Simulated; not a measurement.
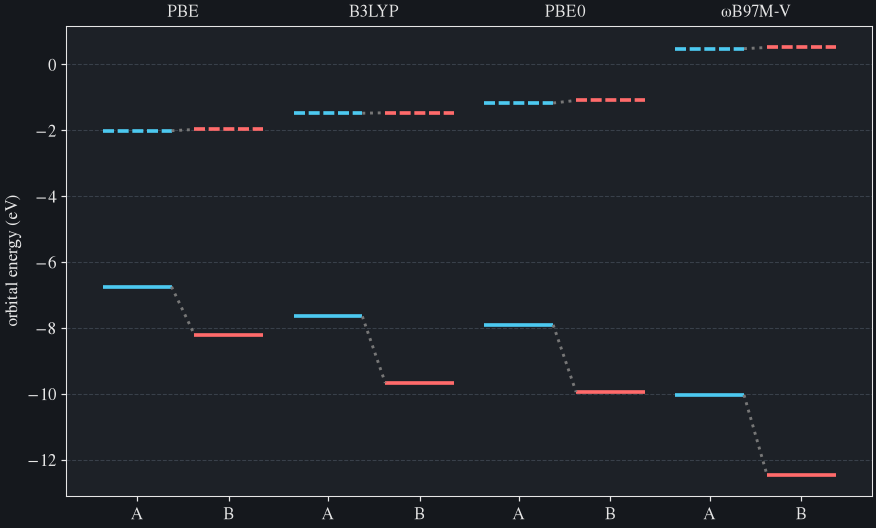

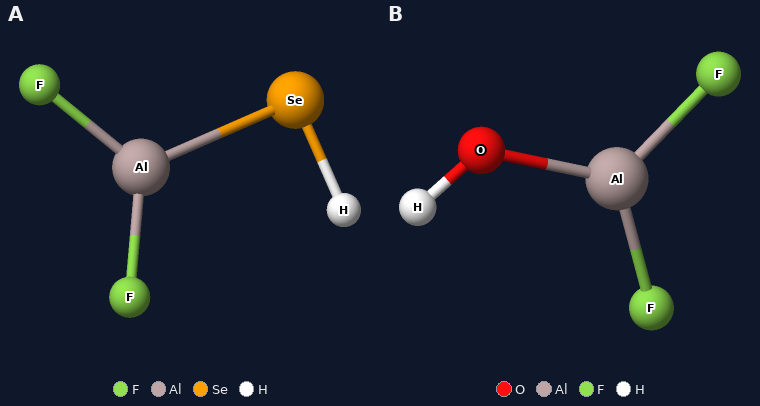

One change: A, AlHSeF₂ (SMILES [F][Al]([F])[SeH]), becomes B, AlHOF₂ (SMILES [OH][Al]([F])[F]). SeH on Al is replaced by OH. HOMO (solid) and LUMO (dashed) computed in def2-TZVPP at PBE0-D4/def2-TZVP geometries, both minima by their frequencies, gas phase. Empty levels above zero depend strongly on the basis.

Question: What does the change do to HOMO and LUMO?

Answer: PBE: the HOMO falls by 1.46 eV, the LUMO rises by 0.04 eV, and the separation goes from 4.74 to 6.23 eV. B3LYP: the HOMO falls by 2.02 eV, the LUMO hardly moves, and the separation goes from 6.17 to 8.20 eV. PBE0: the HOMO falls by 2.04 eV, the LUMO rises by 0.08 eV, and the separation goes from 6.74 to 8.85 eV. ωB97M-V: the HOMO falls by 2.42 eV, the LUMO rises by 0.04 eV, and the separation goes from 10.52 to 12.97 eV.

Question: Do the functionals agree on the effect?

Answer: They agree on the direction for both levels; the HOMO shift lies between −2.42 and −1.46 eV and the LUMO shift between 0.01 and 0.08 eV, while the separations themselves differ by up to 6.7 eV between functionals.
